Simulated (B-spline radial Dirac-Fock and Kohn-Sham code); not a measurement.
The darmstadtium atom. Method: Dirac partial waves in the static Dirac–Fock field with Furness–McCarthy exchange, no polarisation or absorption (computed with a radial B-spline solver).

Predict the main features of the following plot. A map of the differential cross section for elastic electron scattering over angle and energy (one row an energy, not to scale).

The deepest dip lies at 1.47 keV and 150° (0.0036 bohr²/sr). Marked minima (at least 40 % below the values at larger angles) show at 51 eV (75° and 135°); 750 eV (45°, 75°, 120° and 150°); 1.5 keV (75°, 105° and 150°); 3.2 keV (90° and 135°); 7.2 keV (120°), and at further energies up to 36 keV; above that any minima are shallower. At 90° the cross section goes from 1.1 bohr²/sr at 51 eV to 3.5 × 10⁻⁴ at 120 keV. The model is rough under about 200 eV.

The result:

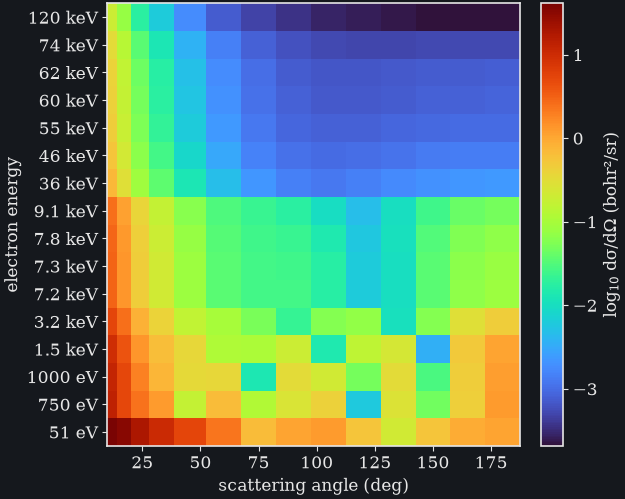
